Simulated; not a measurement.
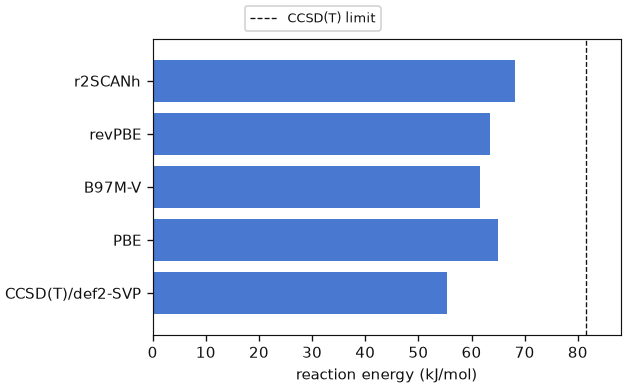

Electronic reaction energy of C₂H₇InO (OC[CH2][InH2]) + NH₃ (N) → C₂H₇NO (NCCO) + InH₃ ([InH3]) (SMILES in brackets) at several levels (functionals in def2-TZVPP unless a basis is named), isolated molecules at PBE0-D4 triple-zeta geometries, minima by their frequencies, no zero-point or thermal terms. The line is frozen-core CCSD(T) at the basis limit (MP2 extrapolated from triple and quadruple zeta, plus CCSD(T) less MP2 in a smaller set). No dispersion term is added to r2SCANh, revPBE and PBE. The distance of CCSD(T)/def2-SVP to the limit includes basis error. Core potentials past Kr. The limit lies 8.3 kJ/mol from CCSD(T)/def2-TZVPP, so the line itself is uncertain by a part of that.

Question: What do zero-point energy and temperature add?

Answer: Zero-point change −2.9 kJ/mol; at 298.15 K and 1 bar the CCSD(T) limit plus thermal terms gives an enthalpy of reaction of 76.4 and a free energy of 77.9 kJ/mol (harmonic PBE0-D4 modes, ideal gas).

Question: Give the values.

Answer:
| level | kJ/mol | less CCSD(T) limit |
| --- | --- | --- |
| r2SCANh | 68.2 | −13.3 |
| revPBE | 63.5 | −18.0 |
| B97M-V | 61.6 | −19.9 |
| PBE | 65.1 | −16.5 |
| CCSD(T)/def2-SVP | 55.4 | −26.1 |
| CCSD(T) limit | 81.5 | 0.0 |

Caveats: outer-core shells are correlated without core-valence functions, which makes the correlated values less sure; spin-orbit coupling is left out, and with In it can shift these values; one conformer of each flexible molecule.
